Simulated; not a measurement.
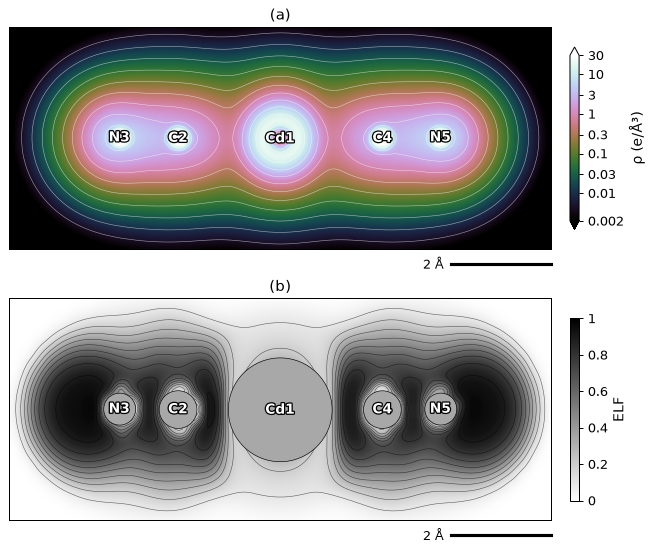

Figure. C₂CdN₂. (a) electron density; (b) electron localisation function on a plane that holds the molecular axis. Grey discs cover the atomic cores in the ELF map.

Geometry: r2SCAN-D4/def2-SVP; core potentials replace the inner electrons of Cd.

Level of theory: RKS PBE0-D4/def2-TZVP.

The calculation's input:

```
crystal:
  periodic: [false, false, false]
  atoms:
    - {symbol: Cd, position_ang: [0.006632, 0.002439, -0.000033]}
    - {symbol: C, position_ang: [0.007320, 0.012718, 2.040948]}
    - {symbol: N, position_ang: [0.001311, 0.016558, 3.207415]}
    - {symbol: C, position_ang: [-0.001204, -0.010250, -2.040981]}
    - {symbol: N, position_ang: [-0.014060, -0.021464, -3.207349]}
basis:
  gaussian: {orbitals: def2-TZVP, initial_orbitals: start.molden}
hamiltonian: {xc: pbe0, dispersion: d4}
scf: {omitted_lower_state_checks: [starts]}
output: {orbitals: {seedname: orbitals}}
```

Run with:

```sh
dft run in.yaml --threads 4 --pin off --events-out ev --progress --plain --max-ram 3916MiB
```

What do the fields say about this system?

Answer. The section cuts through Cd, C and N sites.
C–N (1.17 Å): the density is about 3.6 e/Å³ at the midpoint; the ELF peaks at about 0.90 between the atoms; a short, multiple covalent bond.
C–Cd (2.04 Å): ρ at the midpoint is about 0.8 e/Å³; the ELF peaks at about 0.90 in the valence shell of C, 0.6 Å from its nucleus, and is about 0.25 at the midpoint.
The ELF also peaks beside N3 and N5, away from the bonds: lone-pair regions.

Time and hardware: the PBE0-D4/def2-TZVP single point behind this (5 atoms in its input) took 1.2 s of wall time on 4 threads of Arm Neoverse V2. The host was shared with other jobs. The program was a development build.
